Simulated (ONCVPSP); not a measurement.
**Run report: V, pseudopotential generation**

System: vanadium (V, Z = 23), core [Ar], reference valence 3d3 (an ion of charge +2), valence charge 5.
Method: ONCV potential, PBE, scalar-relativistic, made with ONCVPSP 4.0.1.

Input file:
```
# ATOM AND REFERENCE CONFIGURATION
# atsym  z   nc   nv     iexc    psfile
  V 23.00    5    1        4      upf
#
#   n    l    f
    1    0    2.00
    2    0    2.00
    2    1    6.00
    3    0    2.00
    3    1    6.00
    3    2    3.00
#
# PSEUDOPOTENTIAL AND OPTIMIZATION
# lmax
    2
#
#   l,   rc,      ep,       ncon, nbas, qcut
    0    1.55    0.24    3    7    3.60
    1    1.50    0.20    4    8    6.00
    2    1.70    0.00    5   10    7.50
#
# LOCAL POTENTIAL
# lloc, lpopt,  rc(5),   dvloc0
    4    5    1.10    0.00
#
# VANDERBILT-KLEINMAN-BYLANDER PROJECTORs
# l, nproj, debl
    0    2    3.20
    1    2    1.00
    2    2    1.80
#
# MODEL CORE CHARGE
# icmod, fcfact, rcfact
    1    0.65    0.00
#
# LOG DERIVATIVE ANALYSIS
# epsh1, epsh2, depsh
   -2.00    5.00    0.02
#
# OUTPUT GRID
# rlmax, drl
    6.00    0.01
#
# TEST CONFIGURATIONS
# ncnf
    4
# nvcnf
#   n    l    f
    2
    3    2    3.00
    4    0    2.00
#
    2
    3    2    3.00
    4    0    1.00
#
    1
    3    2    2.00
#
    3
    3    2    2.00
    4    0    2.00
    4    1    1.00
#
```

Hardware: 1 CPU thread, shared host.

Launched with:
```bash
oncvpsp.x < V.dat > V.out
```

Output (extracts):
```
ONCVPSP  (Optimized Norm-Conservinng Vanderbilt PSeudopotential)
scalar-relativistic version 4.0.1

#   n    l    f        energy (Ha)
    1    0    2.00    -1.9776674E+02
    2    0    2.00    -2.2750600E+01
    2    1    6.00    -1.9095954E+01
    3    0    2.00    -3.1889899E+00
    3    1    6.00    -2.2264012E+00
    3    2    3.00    -7.8337509E-01

Reference configufation results
  iterations    23
  all-electron total energy (Ha)   -9.48195594D+02

Begin loop to  construct optimized pseudo wave functions
and semi-local pseudopoentials for all angular momenta

   Wellstate for l =  0  n =  5
     eigenvalue =   0.2400
     asymptotic potential =   0.7400
     half-point radius =  3.8141

   Wellstate for l =  0  n =  6
     eigenvalue =   3.4400
     asymptotic potential =   3.9400
     half-point radius =  2.8142

Calculating optimized projector #   1

 for l=   0

    Fraction of norm inside rc  0.054509
    Optimizing pswf for qcut=   3.60 a_B^-1,  ecut=   6.48 Ha
    Residual kinetic energy error=  3.30D-03 Ha
 ERROR pspot:  first pseudo wave function has node,          program will stop
 ERROR pspot: try changing psp parameters for this l
```

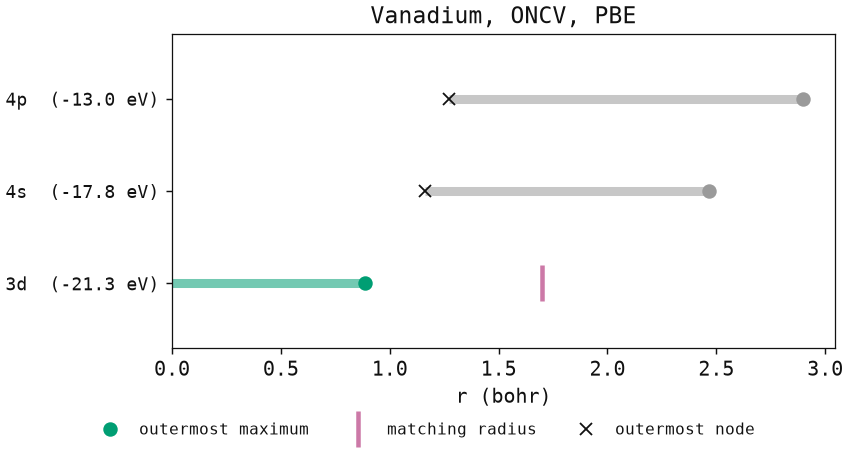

**Figure 1.** Outer shells of the all-electron reference atom: each bar runs from the outermost node (or the nucleus) to the outermost maximum of u(r); the tick is the radius chosen for the pseudo-wave. Shells without a tick have no pseudo-wave of their own. Levels, nodes and maxima are from ld1.x, scalar-relativistic.

- Radii against the shells: 3d: 1.70 bohr, outside the maximum.

Outcome:

| quantity | value |
| --- | --- |
| outcome | ended with an error |

What went wrong:

The generator stopped with the message “ERROR pspot: first pseudo wave function has node, program will stop”. In words: the optimised pseudo-wave of the first projector has a node, so the radial equation cannot be inverted for a potential. It was at work on the s channel when it stopped.

The ONCVPSP run behind this lasted 0.25 s of wall time on one thread (processor not recorded).
